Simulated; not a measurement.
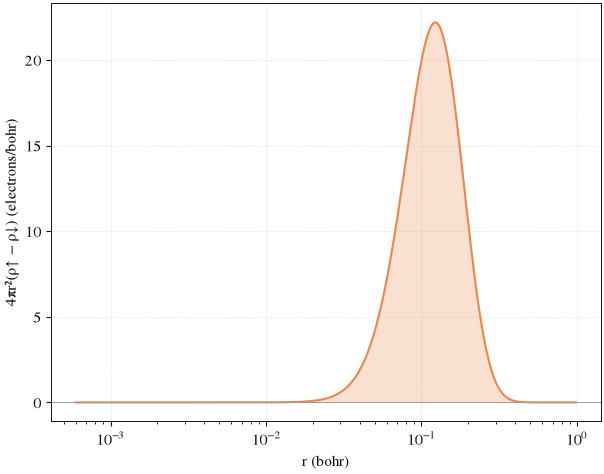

The polonium ion Po⁵⁹⁺ in the configuration [Ar] 3d7 (high spin). Computed with the in-house radial solver: scalar-relativistic Kohn-Sham, RPBE, spin-polarised, spherical densities, point nucleus.

The plot shows the radial spin density.

> Describe it and give its main numbers.

The curve integrates to 3 unpaired electrons, held by 3d (+3). Its largest value, 22.2 electrons/bohr, lies near r = 0.12 bohr. Regions of the opposite sign are negligible.

The run behind this needed 0.13 s (wall time) on one thread (processor not recorded).
